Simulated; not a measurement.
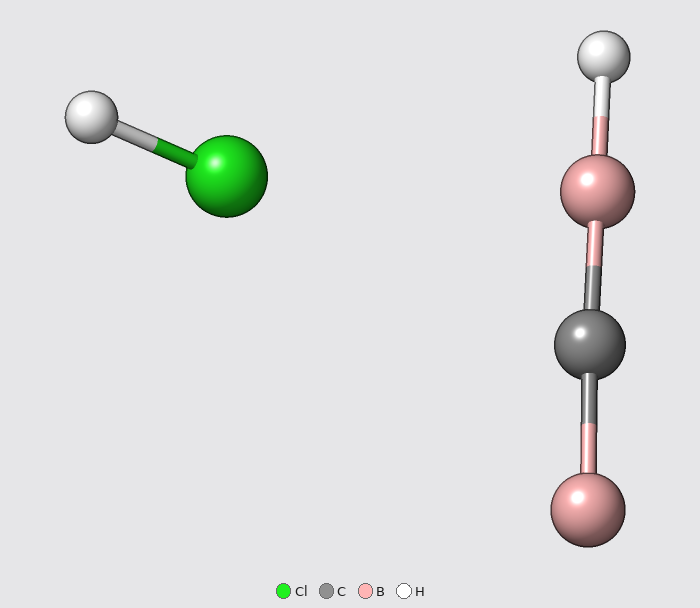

Source: calculation with the program.

Rendered structure (ball-and-stick style). Every bond is drawn as one stick, whatever its order.

State: charge −1, singlet.

> Count the atoms of each element.

CH₂B₂Cl⁻, 6 atoms: 1 carbon, 2 hydrogen, 2 boron and 1 chlorine. Judged by distances it falls into 2 fragments: HCl, CHB2.

> How many sets of symmetry-equivalent atoms are there?

6: 1 Cl, 1 C, 1 B, 1 B, 1 H, 1 H.

> How many bonds of each kind are drawn?

2 C–B, 1 Cl–H, 1 B–H. Sticks follow a distance rule.

> What is the point group of this geometry?

Cs.

The PBE0-D4/def2-TZVPD run behind this (6 atoms in its input) took 76 s (wall time) on 2 threads of Arm Neoverse V1. The host was shared with other jobs. The program was a development build.
